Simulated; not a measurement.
System: U⁸⁸⁺ (Z = 92, 4 electrons), configuration [He] 2s2. Method: scalar-relativistic Kohn-Sham, PBE, spin-polarised, spherical densities, point nucleus; computed with the in-house radial solver.

Wanted: the electron density ρ(r) on a logarithmic scale.

The density falls from 2.6×10⁶ electrons/bohr³ at the inner end (r = 0.00055 bohr) to 0.001 at r = 0.226 bohr, a common measure of the size of an atom or ion. The highest occupied orbital, 2s (⟨r⟩ = 0.0553 bohr, −32.35 keV), is also the most diffuse and sets the fall-off far out: over the last part drawn ln ρ falls by 86 per bohr, against 2√(−2ε) = 98 for the pure exponential. The steps in the slope mark the shells; the radial density has its minima at 0.029 bohr.

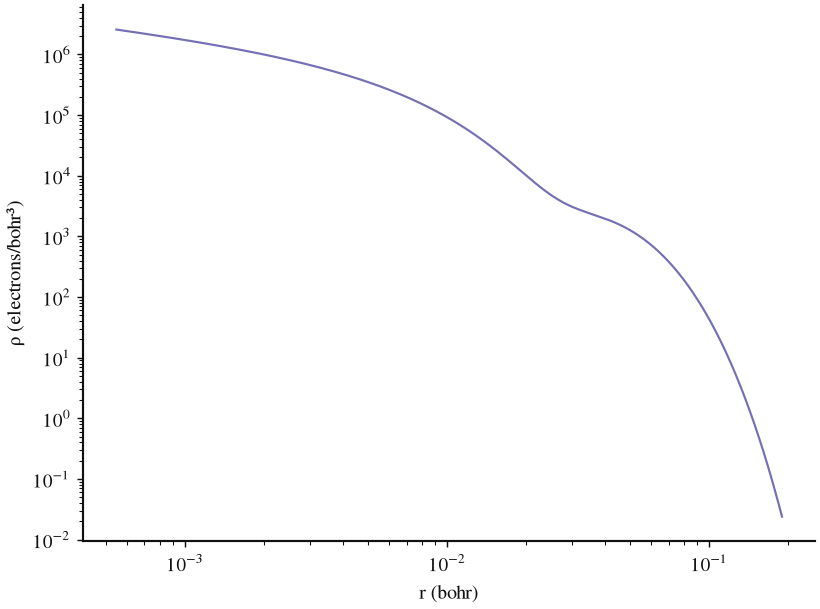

Cost: the run behind this took 0.08 s of wall time on one thread (processor not recorded).
